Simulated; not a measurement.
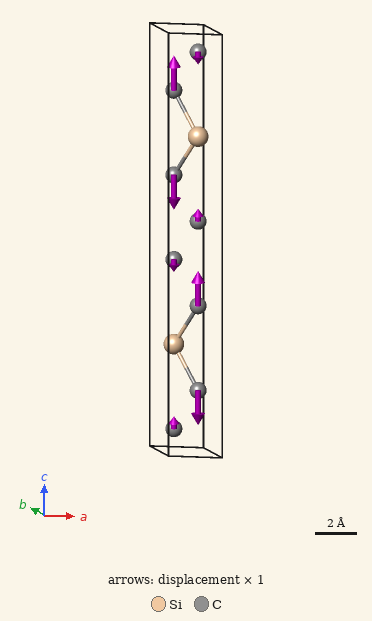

This is a relaxation of a crystal of SiC$_{4}$ (a generated structure, set up in P6_3/mmc) (coarse preliminary run). The starting structure is drawn; purple arrows show the displacements (the part carried along by the change of the cell is left out), at their true length.

A ball-and-stick model of the cell of the calculation, seen slightly off an axis.

Computed with an electronic-structure code, DFT PBE, scalar-relativistic, plane waves, PAW.

Input file:
```yaml
crystal:
  lattice:
    - [2.68823481, 0.0, 0.0]
    - [-1.34411741, 2.32807964, 0.0]
    - [0.0, 0.0, 21.23617966]
  atoms:
    - { symbol: Si, position: [0.33333333, 0.66666667, 0.25] }
    - { symbol: Si, position: [0.66666667, 0.33333333, 0.75] }
    - { symbol: C, position: [0.33333333, 0.66666667, 0.85] }
    - { symbol: C, position: [0.33333333, 0.66666667, 0.05] }
    - { symbol: C, position: [0.33333333, 0.66666667, 0.45] }
    - { symbol: C, position: [0.33333333, 0.66666667, 0.65] }
    - { symbol: C, position: [0.66666667, 0.33333333, 0.95] }
    - { symbol: C, position: [0.66666667, 0.33333333, 0.15] }
    - { symbol: C, position: [0.66666667, 0.33333333, 0.35] }
    - { symbol: C, position: [0.66666667, 0.33333333, 0.55] }
basis:
  ecutwfc: 420
kpoints:
  mp_grid: { grid: [6, 6, 1] }
hamiltonian:
  xc: pbe
scf:
  occupations: { method: gaussian, width: 0.1 }
  lower_state_search: "off"
output:
  forces: true
  stress: true
  eigenvalues: true
relax:
  adjacent_minimum: "off"
  f_tol: 0.04
  max_steps: 70
  cell: { stress_tol: 0.4 }
```

Command:
```bash
dft run input.yaml --threads 1 --pin off --max-ram 2560MiB --backend cpu --events-out ev --progress --plain --runs-dir out
```

Which element moves most?

Carbon: up to 1.75 Å, against 0.00 Å for silicon.

Describe the change and its energy.

After 20 accepted moves (22 points after the start) the energy has fallen by 4161 meV per atom. Largest force component: 0.067 eV/Å at the start, 0.0018 eV/Å at the end. The pressure goes from −24.61 to 0.13 GPa. The SCF was repeated twice at an unchanged geometry on a basis and grid sized afresh for the cell, which shifted the energy by 1.3 meV per atom at most. The largest moves relative to the cell, 1.75 Å, are those of C3, C6, C8 and C9. C3 goes along +c. Si stays in place. The volume changes by −5.5 %, with a = b 2.688 → 2.471 Å (−8.1 %), c 21.236 → 23.764 Å (+11.9 %). Near-neighbour distances that change, for instance: Si1–C8 2.630 → 4.366 Å, C3–C7 2.630 → 1.427 Å, Si1–Si1 2.688 → 2.471 Å. New near contacts form: C3–C7 (2.63 → 1.43 Å), C4–C8 (2.63 → 1.43 Å), C5–C9 (2.63 → 1.43 Å), C6–C10 (2.63 → 1.43 Å). The space group stays P6_3/mmc (No. 194).

Limits of the set-up: the k-point mesh may be coarse for a cell with partly filled bands.

Cost: the PBE cell relaxation behind this (10 atoms in its input) took 57 s (wall time) on one thread of Intel Xeon at 2.7 GHz, with a peak memory of 0.39 GiB. The host was shared with other jobs. The program was a development build.
